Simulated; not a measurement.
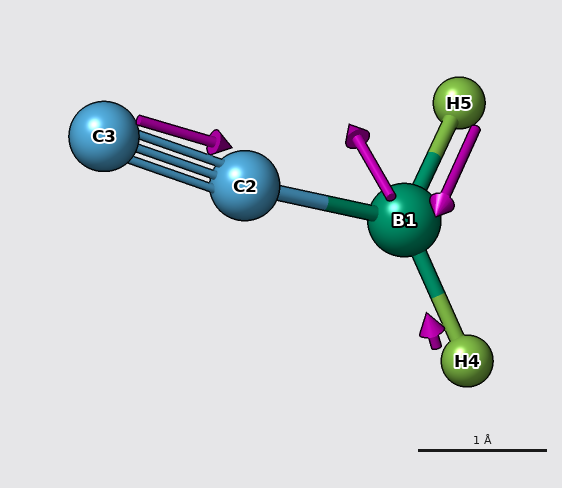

Arrows show the forces on the atoms, 0.5 Å of arrow for 1 eV/Å; forces under a tenth of the largest aren't drawn. The species is neutral and a spin doublet. Level of theory: r2SCANh-D4/def2-TZVPP.

Question: On which atom is the force largest, and how large is it?

Answer: On H5: 2.18 eV/Å.

Question: Which bond do the forces act along most?

Answer: B1–H5, now 1.316 Å: the forces pull its atoms together, so a first step downhill shortens it.

List the force components in the frame of the picture (x right, y up, z towards the viewer), in eV/Å.

```csv
atom,Fx,Fy,Fz
B1,−0.67,1.17,−1.11
C2,−0.02,0.11,0.11
C3,1.49,−0.44,−0.82
H4,−0.17,0.56,0.27
H5,−0.63,−1.40,1.54
```

The r2SCANh-D4/def2-TZVPP run behind this (5 atoms in its input) took 4.5 s (wall time) on 4 threads (processor not recorded). The program was a development build.
